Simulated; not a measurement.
## Molecular dynamics, with input and output: CS2 (part 1 of 5)

The run: molecular dynamics of CS2 (disordered cell, 24 atoms in the cell). Method and program: DFT PBE-D3(BJ), scalar-relativistic, plane waves, PAW, no spin polarisation.

It belongs to a series of runs on one base structure; here: dynamics from the last frame of the run before. Figures and captions count atoms from 1; the log counts them from 0 in places.

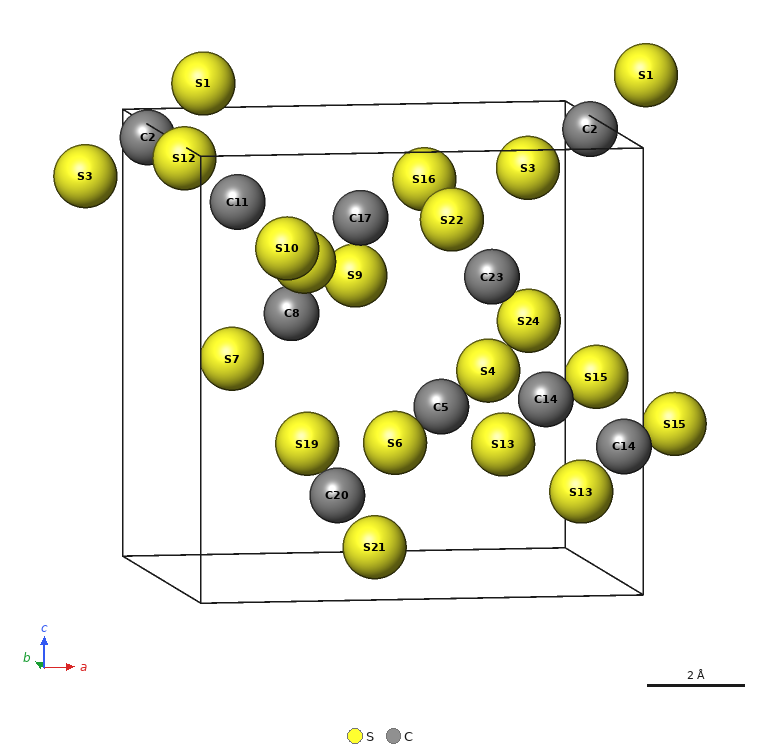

Figure 1. The input geometry (spheres-only view of the cell of the calculation, seen slightly off an axis; atoms are numbered from 1 in the order of the input).

**The input**
```yaml
accuracy: low
crystal:
  lattice:
    - [9.283178, 0.0, 0.0]
    - [0.0, 9.283178, 0.0]
    - [0.0, 0.0, 9.283178]
  atoms:
    - { symbol: S, position: [0.13304824, 0.72116386, 0.08459642] }
    - { symbol: C, position: [0.01021192, 0.73969468, -0.03574159] }
    - { symbol: S, position: [-0.11906912, 0.80309719, -0.12671187] }
    - { symbol: S, position: [0.75616229, 0.60483745, 0.44276536] }
    - { symbol: C, position: [0.6332198, 0.50901142, 0.37457277] }
    - { symbol: S, position: [0.51288409, 0.41917845, 0.30520792] }
    - { symbol: S, position: [0.20421794, 0.75732698, 0.46348219] }
    - { symbol: C, position: [0.34290801, 0.78114827, 0.56018235] }
    - { symbol: S, position: [0.48862996, 0.79077958, 0.64098917] }
    - { symbol: S, position: [1.20471434, 0.0536178, 0.78452939] }
    - { symbol: C, position: [1.10963447, 0.15034472, 0.88005548] }
    - { symbol: S, position: [1.00566272, 0.24219758, 0.97004692] }
    - { symbol: S, position: [-0.15312794, -0.07152979, 0.24173093] }
    - { symbol: C, position: [-0.04052926, 0.01929885, 0.33089255] }
    - { symbol: S, position: [0.0922802, 0.12356422, 0.36794323] }
    - { symbol: S, position: [0.58390077, 0.44664187, 0.89085478] }
    - { symbol: C, position: [0.43861541, 0.43972544, 0.80803351] }
    - { symbol: S, position: [0.30367534, 0.39844696, 0.71672336] }
    - { symbol: S, position: [0.42782867, 1.06163957, 0.23709287] }
    - { symbol: C, position: [0.47394569, 0.9377251, 0.13361501] }
    - { symbol: S, position: [0.53721864, 0.81863802, 0.02906294] }
    - { symbol: S, position: [0.58249453, 0.08605213, 0.83880895] }
    - { symbol: C, position: [0.6808897, 0.13043614, 0.70428465] }
    - { symbol: S, position: [0.77929432, 0.21684047, 0.59477648] }
basis:
  ecutwfc: 420.0
kpoints:
  mp_grid: { grid: [1, 1, 1] }
hamiltonian:
  xc: pbe
  dispersion: d3bj
scf:
  occupations: { method: fermi_dirac, width: 0.05 }
  lower_state_search: "off"
md:
  timestep: 1
  n_steps: 190
  ensemble: npt_langevin
  temperature: 700.0
  initial_velocities: maxwell_boltzmann
  seed: 610918
  friction: 0.01
  pressure: 0.0
  fix_cell: [shape]
```

Launched with:
```bash
dft run input.yaml --threads 1 --pin off --max-ram 3072MiB --backend cpu --events-out ev --progress --plain --runs-dir out
```

**The program's output**
```
Warning: md: disabling space-group detection — thermal motion breaks the input geometry's symmetry, so no spatial operation reduces the k-mesh or symmetrises the density; time reversal is kept, so that k and −k are solved as one point where they differ and the mesh holds both, and exact exchange and, on two spinor components, a DFT+U term hold to it where the run has them: on two components no moment then forms, and a state that bears one, which a typed moment (crystal.atoms[].spin; refused beside efield: under a hybrid functional) reaches, can lie lower, under hf by electronvolts; crystal.symmetry.detect: false (a key that needs symmetry detection or time reversal refuses this as the deck is read) with time_reversal: false beside it drops time reversal too
Engine: dft, x86_64-unknown-linux-gnu
Pseudopotentials: kind: paw
Pseudopotential: S, paw, valence charge 6, recommended cutoff 420 eV (normal), S.paw
Pseudopotential: C, paw, valence charge 4, recommended cutoff 420 eV (normal), C.paw
Functional definition: PBE
  parameter kappa = 0.804
  parameter beta = 0.06672455060314922
  exchange = pbe_x(kappa = kappa, mu = beta*pi^2/3)
  correlation = pbe_c(beta = beta)
Crystal: 24 atoms, lattice volume = 800.000 Å³
Basis set: ecut = 420 eV (smoothed over ±3.7 %; plane waves to 439.7 eV, density to 1759.0 eV), 16831 PW (Γ), exchange–correlation on 128×128×128 points (8 copies of the dense FFT grid, shifted against one another)
Bands: 88, of which v1, the nominal top of the filled ones, is band 64 counted from 1 (63 counted from 0)
Symmetry: 1 space group operations
k-points: 1
Non-local potential: S, projectors of the file, l = 0: 2, l = 1: 2, l = 2: 2
Non-local potential: C, projectors of the file, l = 0: 2, l = 1: 2, l = 2: 1
PAW form: soft (Blöchl's): semilocal exchange-correlation on the pseudo side does not see the compensation charge
PAW one-centre angular grid: S, 110 points (default); XC on 64 Gauss nodes
PAW one-centre angular grid: C, 110 points (default); XC on 64 Gauss nodes
Initial density: superposition of atomic densities (neutral atoms: chi_scale 0, normalization atom), corrected by the library's trained network
Initial wavefunctions: pseudopotential atomic-orbital guess
Functional: x = pbe(κ = 0.804, μ = 0.2195149727645171), c = pbe(β = 0.06672455060314922)
SCF iter   1: F=—  HF=-16434.993495 eV  |F-HF|=—  |Δ(HF+E_count)|=         —  Δρ=2.56e-3  dr2=9.31e-2  ethr=1.77e-3  ⟨swp⟩=7.0  Hψ=402  notcnv=0  defer=1
preconditioner: auto → Resta (q_TF=auto, 2.010 Å⁻¹)  ε∞=3.2  [insulator: Δε(μ)=2.672 eV  Ē_g=10.032 eV  σ=0.050 eV  W_gap=1.00  n_scr=92 (ndim 8)  ℏωp=14.9 eV  f_vac=0.215  D(μ)=0.00/eV (n_scr^D=0)  ε∞_Penn≈3.2]
SCF iter   2: F=—  HF=-16434.941500 eV  |F-HF|=—  |Δ(HF+E_count)|=   5.20e-2  Δρ=1.32e-3  dr2=2.16e-2  ethr=7.27e-5  ⟨swp⟩=2.0  Hψ=167  notcnv=0  defer=13
SCF iter   3: F=—  HF=-16434.939589 eV  |F-HF|=—  |Δ(HF+E_count)|=   1.91e-3  Δρ=5.97e-4  dr2=3.72e-3  ethr=1.69e-5  ⟨swp⟩=2.0  Hψ=104  notcnv=0  defer=13
SCF iter   4: F=—  HF=-16434.942414 eV  |F-HF|=—  |Δ(HF+E_count)|=   2.83e-3  Δρ=1.87e-4  dr2=7.26e-4  ethr=2.91e-6  ⟨swp⟩=2.0  Hψ=135  notcnv=0  defer=13
SCF iter   5: F=—  HF=-16434.942361 eV  |F-HF|=—  |Δ(HF+E_count)|=   5.25e-5  Δρ=9.98e-5  dr2=1.60e-4  ethr=5.67e-7  ⟨swp⟩=2.0  Hψ=110  notcnv=0  defer=13
SCF iter   6: F=—  HF=-16434.942388 eV  |F-HF|=—  |Δ(HF+E_count)|=   2.65e-5  Δρ=4.97e-5  dr2=5.55e-5  ethr=1.25e-7  ⟨swp⟩=2.0  Hψ=132  notcnv=0  defer=13
SCF iter   7: F=—  HF=-16434.942101 eV  |F-HF|=—  |Δ(HF+E_count)|=   2.87e-4  Δρ=2.37e-5  dr2=9.55e-6  ethr=4.33e-8  ⟨swp⟩=3.0  Hψ=136  notcnv=0  defer=13
SCF iter   8: F=—  HF=-16434.942686 eV  |F-HF|=—  |Δ(HF+E_count)|=   5.85e-4  Δρ=9.52e-6  dr2=1.73e-6  ethr=7.46e-9  ⟨swp⟩=3.0  Hψ=147  notcnv=0  defer=13
SCF iter   9: F=—  HF=-16434.942686 eV  |F-HF|=—  |Δ(HF+E_count)|=   1.77e-7  Δρ=2.61e-6  dr2=1.10e-7  ethr=1.35e-9  ⟨swp⟩=2.0  Hψ=115  notcnv=0  defer=13
SCF iter  10: F=—  HF=-16434.942686 eV  |F-HF|=—  |Δ(HF+E_count)|=   3.40e-8  Δρ=1.79e-6  dr2=6.04e-8  ethr=1.87e-11  ⟨swp⟩=5.0  Hψ=292  notcnv=0
SCF iter  11: F=-16434.942686 eV  HF=-16434.942686 eV  |F-HF|=1.76e-9  |Δ(HF+E_count)|=  1.31e-10  Δρ=5.81e-7  dr2=5.54e-9  ethr=1.87e-11  ⟨swp⟩=3.0  Hψ=282  notcnv=0
SCF 1 converged in 11 iterations: F = -16434.942686 eV  dr2 = 5.54e-9
  greatest PAW one-centre occupation: 0.876 electrons in one spin orbital (limit 2), on the S atom at site 5 (counted from 0), in its partial waves of l = 0
md step     0: t =     0.00 fs  T =   670.8 K  F+E_penalty+E_count = -16434.94268587 eV  E_kin = 2.081086 eV  conserved = -16433.26482458 eV  P_inst = -0.3543 GPa  V = 800.0001 Å³  selection 1  (11 SCF iters)
Crystal: 24 atoms, lattice volume = 800.028 Å³
Initial density: handed on by an earlier stage of this run
Initial wavefunctions: those handed on with the density
iter 1 solved again at ethr=1.57e-5 eV; its pass at ethr=3.10e-3 eV (dr2=2.01e-2 eV) is discarded
SCF iter   1: F=—  HF=-16434.914540 eV  |F-HF|=—  |Δ(HF+E_count)|=         —  Δρ=1.45e-3  dr2=2.13e-2  ethr=1.57e-5  ⟨swp⟩=4.0  Hψ=372  notcnv=0
preconditioner: auto → Resta (q_TF=auto, 2.010 Å⁻¹)  ε∞=3.2  [insulator: Δε(μ)=2.613 eV  Ē_g=10.032 eV  σ=0.050 eV  W_gap=1.00  n_scr=92 (ndim 8)  ℏωp=14.9 eV  f_vac=0.212  D(μ)=0.00/eV (n_scr^D=0)  ε∞_Penn≈3.2]
SCF iter   2: F=—  HF=-16434.910293 eV  |F-HF|=—  |Δ(HF+E_count)|=   4.25e-3  Δρ=6.12e-4  dr2=2.98e-3  ethr=1.57e-5  ⟨swp⟩=3.0  Hψ=174  notcnv=0
SCF iter   3: F=—  HF=-16434.909731 eV  |F-HF|=—  |Δ(HF+E_count)|=   5.62e-4  Δρ=2.96e-4  dr2=5.79e-4  ethr=2.33e-6  ⟨swp⟩=2.0  Hψ=137  notcnv=0
SCF iter   4: F=—  HF=-16434.909663 eV  |F-HF|=—  |Δ(HF+E_count)|=   6.89e-5  Δρ=1.44e-4  dr2=1.58e-4  ethr=4.52e-7  ⟨swp⟩=1.0  Hψ=88  notcnv=0
SCF iter   5: F=—  HF=-16434.909646 eV  |F-HF|=—  |Δ(HF+E_count)|=   1.69e-5  Δρ=3.67e-5  dr2=1.60e-5  ethr=1.24e-7  ⟨swp⟩=3.0  Hψ=176  notcnv=0
SCF iter   6: F=—  HF=-16434.909904 eV  |F-HF|=—  |Δ(HF+E_count)|=   2.58e-4  Δρ=1.04e-5  dr2=2.04e-6  ethr=1.25e-8  ⟨swp⟩=2.0  Hψ=152  notcnv=0
SCF iter   7: F=—  HF=-16434.909904 eV  |F-HF|=—  |Δ(HF+E_count)|=   5.95e-7  Δρ=6.80e-6  dr2=1.01e-6  ethr=1.59e-9  ⟨swp⟩=2.0  Hψ=119  notcnv=0
SCF iter   8: F=—  HF=-16434.909904 eV  |F-HF|=—  |Δ(HF+E_count)|=   1.25e-8  Δρ=1.72e-6  dr2=3.80e-8  ethr=7.90e-10  ⟨swp⟩=3.0  Hψ=155  notcnv=0
SCF iter   9: F=-16434.909904 eV  HF=-16434.909904 eV  |F-HF|=1.05e-8  |Δ(HF+E_count)|=   1.67e-8  Δρ=1.10e-6  dr2=1.87e-8  ethr=1.87e-11  ⟨swp⟩=4.0  Hψ=276  notcnv=0
SCF 2 converged in 9 iterations: F = -16434.909904 eV  dr2 = 1.87e-8
  greatest PAW one-centre occupation: 0.876 electrons in one spin orbital (limit 2), on the S atom at site 8 (counted from 0), in its partial waves of l = 0
md step     1: t =     1.00 fs  T =   674.1 K  F+E_penalty+E_count = -16434.90990425 eV  E_kin = 2.091119 eV  conserved = -16433.26453942 eV  P_inst = -0.2631 GPa  V = 800.0280 Å³  selection 1  (9 SCF iters)
[... from here on the SCF iterations and repeated set-up lines of each step are left out, up to the last step ...]
md step     2: t =     2.00 fs  T =   651.9 K  F+E_penalty+E_count = -16434.86948923 eV  E_kin = 2.022212 eV  conserved = -16433.26452532 eV  P_inst = -0.1721 GPa  V = 800.0969 Å³  selection 1  (9 SCF iters)
md step     3: t =     3.00 fs  T =   680.9 K  F+E_penalty+E_count = -16434.81983156 eV  E_kin = 2.112239 eV  conserved = -16433.26454824 eV  P_inst = -0.0372 GPa  V = 800.2221 Å³  selection 1  (9 SCF iters)
md step     4: t =     4.00 fs  T =   677.6 K  F+E_penalty+E_count = -16434.76205496 eV  E_kin = 2.102065 eV  conserved = -16433.26419662 eV  P_inst = 0.0851 GPa  V = 800.4809 Å³  selection 1  (9 SCF iters)
md step     5: t =     5.00 fs  T =   619.5 K  F+E_penalty+E_count = -16434.70839235 eV  E_kin = 1.921735 eV  conserved = -16433.26346329 eV  P_inst = 0.1644 GPa  V = 800.7368 Å³  selection 1  (7 SCF iters)
md step     6: t =     6.00 fs  T =   632.6 K  F+E_penalty+E_count = -16434.66917755 eV  E_kin = 1.962486 eV  conserved = -16433.26357038 eV  P_inst = 0.2712 GPa  V = 800.9767 Å³  selection 1  (7 SCF iters)
md step     7: t =     7.00 fs  T =   591.0 K  F+E_penalty+E_count = -16434.64262025 eV  E_kin = 1.833308 eV  conserved = -16433.26340159 eV  P_inst = 0.3486 GPa  V = 801.2705 Å³  selection 1  (7 SCF iters)
md step     8: t =     8.00 fs  T =   600.8 K  F+E_penalty+E_count = -16434.62650086 eV  E_kin = 1.863763 eV  conserved = -16433.26330501 eV  P_inst = 0.4205 GPa  V = 801.5751 Å³  selection 1  (8 SCF iters)
md step     9: t =     9.00 fs  T =   591.8 K  F+E_penalty+E_count = -16434.61615529 eV  E_kin = 1.836045 eV  conserved = -16433.26396215 eV  P_inst = 0.4469 GPa  V = 801.9992 Å³  selection 1  (7 SCF iters)
md step    10: t =    10.00 fs  T =   576.3 K  F+E_penalty+E_count = -16434.61121005 eV  E_kin = 1.787895 eV  conserved = -16433.26444646 eV  P_inst = 0.4555 GPa  V = 802.4941 Å³  selection 1  (9 SCF iters)
md step    11: t =    11.00 fs  T =   575.1 K  F+E_penalty+E_count = -16434.60529516 eV  E_kin = 1.784003 eV  conserved = -16433.26512886 eV  P_inst = 0.4613 GPa  V = 803.0022 Å³  selection 1  (6 SCF iters)
md step    12: t =    12.00 fs  T =   566.6 K  F+E_penalty+E_count = -16434.59221865 eV  E_kin = 1.757645 eV  conserved = -16433.26558218 eV  P_inst = 0.4472 GPa  V = 803.5492 Å³  selection 1  (7 SCF iters)
md step    13: t =    13.00 fs  T =   570.9 K  F+E_penalty+E_count = -16434.57531647 eV  E_kin = 1.771103 eV  conserved = -16433.26511851 eV  P_inst = 0.4406 GPa  V = 804.0740 Å³  selection 1  (7 SCF iters)
md step    14: t =    14.00 fs  T =   611.7 K  F+E_penalty+E_count = -16434.56167052 eV  E_kin = 1.897625 eV  conserved = -16433.26516237 eV  P_inst = 0.4529 GPa  V = 804.6563 Å³  selection 1  (7 SCF iters)
md step    15: t =    15.00 fs  T =   647.8 K  F+E_penalty+E_count = -16434.54581814 eV  E_kin = 2.009499 eV  conserved = -16433.26538388 eV  P_inst = 0.4665 GPa  V = 805.2844 Å³  selection 1  (6 SCF iters)
md step    16: t =    16.00 fs  T =   655.3 K  F+E_penalty+E_count = -16434.52485388 eV  E_kin = 2.032949 eV  conserved = -16433.26473519 eV  P_inst = 0.4719 GPa  V = 805.8427 Å³  selection 1  (7 SCF iters)
md step    17: t =    17.00 fs  T =   630.7 K  F+E_penalty+E_count = -16434.51431517 eV  E_kin = 1.956577 eV  conserved = -16433.26425316 eV  P_inst = 0.4506 GPa  V = 806.3629 Å³  selection 1  (7 SCF iters)
md step    18: t =    18.00 fs  T =   606.4 K  F+E_penalty+E_count = -16434.51794171 eV  E_kin = 1.881129 eV  conserved = -16433.26412652 eV  P_inst = 0.4054 GPa  V = 806.9659 Å³  selection 1  (7 SCF iters)
md step    19: t =    19.00 fs  T =   635.5 K  F+E_penalty+E_count = -16434.52605145 eV  E_kin = 1.971552 eV  conserved = -16433.26473690 eV  P_inst = 0.3778 GPa  V = 807.5764 Å³  selection 1  (6 SCF iters)
md step    20: t =    20.00 fs  T =   612.5 K  F+E_penalty+E_count = -16434.52721990 eV  E_kin = 1.900180 eV  conserved = -16433.26473163 eV  P_inst = 0.3368 GPa  V = 808.0341 Å³  selection 1  (9 SCF iters)
md step    21: t =    21.00 fs  T =   606.2 K  F+E_penalty+E_count = -16434.51845876 eV  E_kin = 1.880677 eV  conserved = -16433.26443918 eV  P_inst = 0.2979 GPa  V = 808.5444 Å³  selection 1  (7 SCF iters)
md step    22: t =    22.00 fs  T =   631.5 K  F+E_penalty+E_count = -16434.49905458 eV  E_kin = 1.959140 eV  conserved = -16433.26443701 eV  P_inst = 0.2781 GPa  V = 809.1437 Å³  selection 1  (6 SCF iters)
md step    23: t =    23.00 fs  T =   660.7 K  F+E_penalty+E_count = -16434.47662071 eV  E_kin = 2.049769 eV  conserved = -16433.26522059 eV  P_inst = 0.2770 GPa  V = 809.7299 Å³  selection 1  (7 SCF iters)
md step    24: t =    24.00 fs  T =   628.1 K  F+E_penalty+E_count = -16434.44783520 eV  E_kin = 1.948436 eV  conserved = -16433.26483208 eV  P_inst = 0.2518 GPa  V = 810.3632 Å³  selection 1  (7 SCF iters)
md step    25: t =    25.00 fs  T =   646.2 K  F+E_penalty+E_count = -16434.40929655 eV  E_kin = 2.004749 eV  conserved = -16433.26437706 eV  P_inst = 0.2364 GPa  V = 811.0508 Å³  selection 1  (7 SCF iters)
md step    26: t =    26.00 fs  T =   640.5 K  F+E_penalty+E_count = -16434.37703865 eV  E_kin = 1.986934 eV  conserved = -16433.26397963 eV  P_inst = 0.1941 GPa  V = 811.8316 Å³  selection 1  (7 SCF iters)
md step    27: t =    27.00 fs  T =   621.0 K  F+E_penalty+E_count = -16434.36232623 eV  E_kin = 1.926546 eV  conserved = -16433.26352831 eV  P_inst = 0.1364 GPa  V = 812.7334 Å³  selection 1  (8 SCF iters)
md step    28: t =    28.00 fs  T =   600.7 K  F+E_penalty+E_count = -16434.36695329 eV  E_kin = 1.863507 eV  conserved = -16433.26396682 eV  P_inst = 0.0725 GPa  V = 813.6180 Å³  selection 1  (8 SCF iters)
md step    29: t =    29.00 fs  T =   618.9 K  F+E_penalty+E_count = -16434.38852555 eV  E_kin = 1.920127 eV  conserved = -16433.26354932 eV  P_inst = 0.0299 GPa  V = 814.3313 Å³  selection 1  (7 SCF iters)
md step    30: t =    30.00 fs  T =   602.8 K  F+E_penalty+E_count = -16434.42634500 eV  E_kin = 1.870132 eV  conserved = -16433.26382081 eV  P_inst = -0.0117 GPa  V = 814.9560 Å³  selection 1  (9 SCF iters)
md step    31: t =    31.00 fs  T =   639.5 K  F+E_penalty+E_count = -16434.47036872 eV  E_kin = 1.983891 eV  conserved = -16433.26412229 eV  P_inst = -0.0271 GPa  V = 815.6828 Å³  selection 1  (6 SCF iters)
md step    32: t =    32.00 fs  T =   680.7 K  F+E_penalty+E_count = -16434.51069749 eV  E_kin = 2.111752 eV  conserved = -16433.26454532 eV  P_inst = -0.0356 GPa  V = 816.5767 Å³  selection 1  (6 SCF iters)
md step    33: t =    33.00 fs  T =   647.5 K  F+E_penalty+E_count = -16434.54187855 eV  E_kin = 2.008643 eV  conserved = -16433.26441355 eV  P_inst = -0.0698 GPa  V = 817.5197 Å³  selection 1  (6 SCF iters)
md step    34: t =    34.00 fs  T =   694.2 K  F+E_penalty+E_count = -16434.56637494 eV  E_kin = 2.153589 eV  conserved = -16433.26505832 eV  P_inst = -0.0591 GPa  V = 818.4138 Å³  selection 1  (7 SCF iters)
md step    35: t =    35.00 fs  T =   736.6 K  F+E_penalty+E_count = -16434.58169127 eV  E_kin = 2.285222 eV  conserved = -16433.26649744 eV  P_inst = -0.0250 GPa  V = 819.2570 Å³  selection 1  (7 SCF iters)
md step    36: t =    36.00 fs  T =   725.9 K  F+E_penalty+E_count = -16434.58149613 eV  E_kin = 2.251927 eV  conserved = -16433.26616803 eV  P_inst = -0.0031 GPa  V = 820.1249 Å³  selection 1  (8 SCF iters)
md step    37: t =    37.00 fs  T =   757.0 K  F+E_penalty+E_count = -16434.56809880 eV  E_kin = 2.348369 eV  conserved = -16433.26653451 eV  P_inst = 0.0452 GPa  V = 820.9559 Å³  selection 1  (7 SCF iters)
md step    38: t =    38.00 fs  T =   726.1 K  F+E_penalty+E_count = -16434.53517205 eV  E_kin = 2.252433 eV  conserved = -16433.26583510 eV  P_inst = 0.0759 GPa  V = 821.7160 Å³  selection 1  (7 SCF iters)
md step    39: t =    39.00 fs  T =   753.9 K  F+E_penalty+E_count = -16434.49260882 eV  E_kin = 2.338790 eV  conserved = -16433.26557039 eV  P_inst = 0.1229 GPa  V = 822.5898 Å³  selection 1  (7 SCF iters)
```

Time and hardware: the PBE-D3(BJ) dynamics run behind this (24 atoms in its input) took 18 min of wall time on one thread of Intel Xeon Platinum 8259CL (Skylake/Cascade Lake), with a peak memory of 0.86 GiB. The host was shared, so the time is rough. The program was a development build.
